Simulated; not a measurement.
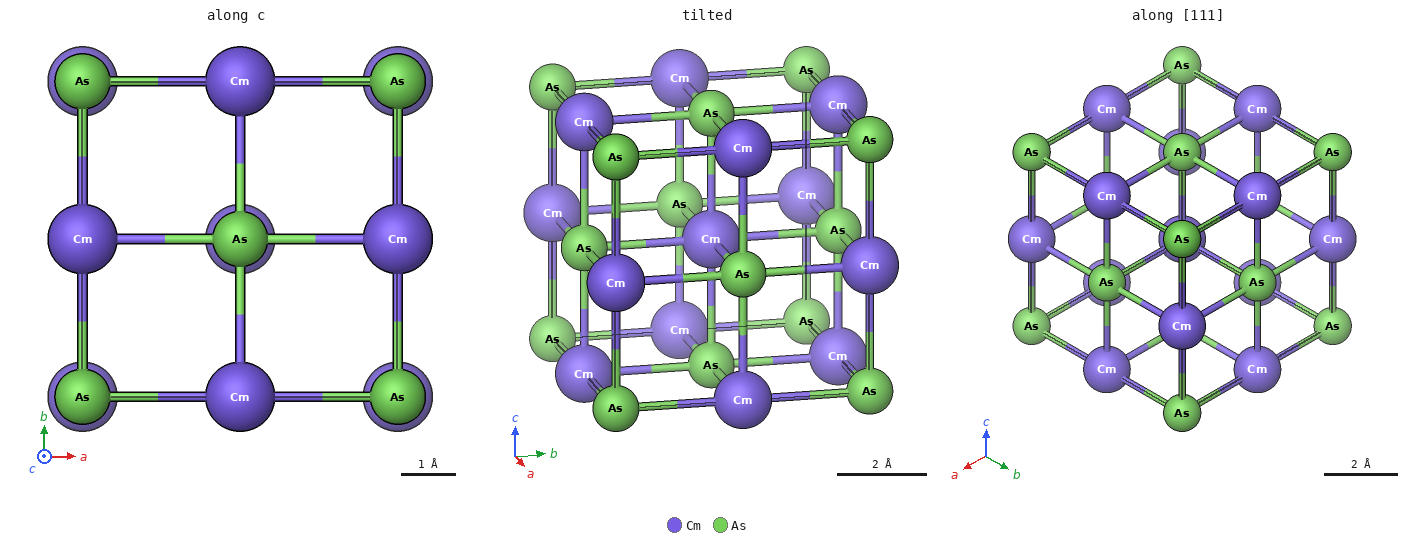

The image is a ball-and-stick drawing of a crystal, viewed along the c axis, slightly off an axis and along [111]. The conventional unit cell is drawn as a box. Cell: a = 5.892 Å, b = 5.892 Å, c = 5.892 Å, α = 90.00°, β = 90.00°, γ = 90.00°.

- Its composition is CmAs.
- Space group: Fm-3m (No. 225). Lattice: face-centred cubic.
- Prototype: rock salt (NaCl type).
- The cell comprises 4 formula units: 4 Cm, 4 As.
- About every Cm there are six As in an octahedral arrangement at about 2.9 Å. Each As atom has six Cm in an octahedral arrangement at about 2.9 Å around it.
- The bonds build a three-dimensional framework.

The cell started as a structure type known for this compound. Earlier steps of the study may have refined or changed the cell and positions. An electronic-structure calculation with the program was run on it.

Time and hardware: a run of the calculation behind this (2 atoms in its input, 2 SCF iterations) took 87 s on 4 threads of Arm Neoverse V1, with a peak memory of 1.3 GiB. The host was shared, so the time is rough. The program was a development build.
